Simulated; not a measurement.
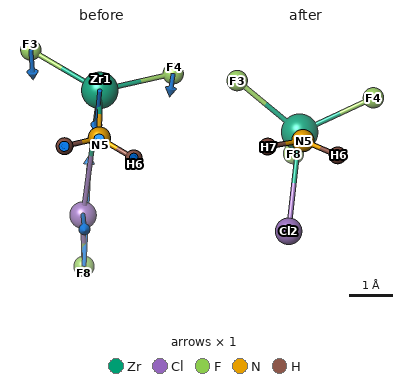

The structure of ZrNH₂ClF₃ (multiplicity 2) before (left) and after (right) a relaxation, at one scale. The blue arrows give the displacements, at their true length.

A ball-and-stick model, seen from a free direction.

The run was meant to prepare an end point of a later path (reaction) calculation, from a guessed geometry; whether the relaxed structure still is that end point isn't judged here.

Level of theory: UKS PBE-D4/def2-SVP.

Input file:
```yaml
crystal:
  periodic: [false, false, false]
  atoms:
    - { symbol: Zr, position_ang: [-0.019985, 0.06191, -0.560684] }
    - { symbol: Cl, position_ang: [0.09271, -0.164121, 3.134407] }
    - { symbol: F, position_ang: [1.8488, 0.039184, -0.972311] }
    - { symbol: F, position_ang: [-1.135199, 1.614167, -0.483205] }
    - { symbol: "N", position_ang: [-0.977188, -1.698325, -0.758246] }
    - { symbol: H, position_ang: [-1.992955, -1.846036, -0.693829] }
    - { symbol: H, position_ang: [-0.537609, -2.608664, -0.94798] }
    - { symbol: F, position_ang: [0.033626, -0.058114, 4.742248] }
magnetization:
  spin_polarized: true
  initial_magnetization: 1
basis:
  gaussian: { orbitals: def2-SVP }
hamiltonian:
  xc: pbe
  dispersion: d4
relax:
  f_tol: 0.03
  max_steps: 50
```

Launched with:
```bash
dft run input.yaml --threads 4 --pin off --max-ram 5120MiB --backend cpu --events-out ev --progress --plain --runs-dir out
```

Question: Describe what moved and what it gained.

Answer: The atom that moves furthest after the best rigid fit is F8 (2.69 Å). Largest moves by element: F 2.69 Å, Cl 2.07 Å, Zr 1.39 Å, N 0.36 Å, H 0.34 Å. Near-neighbour distances that change, for instance: Zr1–F8 5.305 → 1.920 Å, Cl2–F8 1.612 → 3.202 Å, Zr1–Cl2 3.704 → 2.470 Å, Zr1–N5 2.013 → 2.312 Å. New bonds form, among them: Zr1–F8 (5.30 → 1.92 Å). Bonds break, among them: Cl2–F8 (1.61 → 3.20 Å). Among the angles between lasting bonds that change: F3–Zr1–N5 115.6° → 88.9°, F3–Zr1–F4 126.0° → 115.2°. After 43 accepted moves (45 points after the start) the energy has fallen by 5.601 eV. Largest force component: 3.8 eV/Å at the start, 0.0084 eV/Å at the end. The line search rejected the trial steps at points 32, 35 of the run, counted from 0. The forces were under the threshold at step 30 (counted from 0), but the run went on from there.

Limits of the set-up: the start holds two separate molecules, 3.7 Å apart at their closest, whose relative position is a soft coordinate.

The PBE-D4/def2-SVP relaxation behind this (8 atoms in its input) took 2.3 min of wall time on 4 threads of Arm Neoverse V1, with a peak memory of 0.3 GiB. The host was shared with other jobs. The program was a development build.
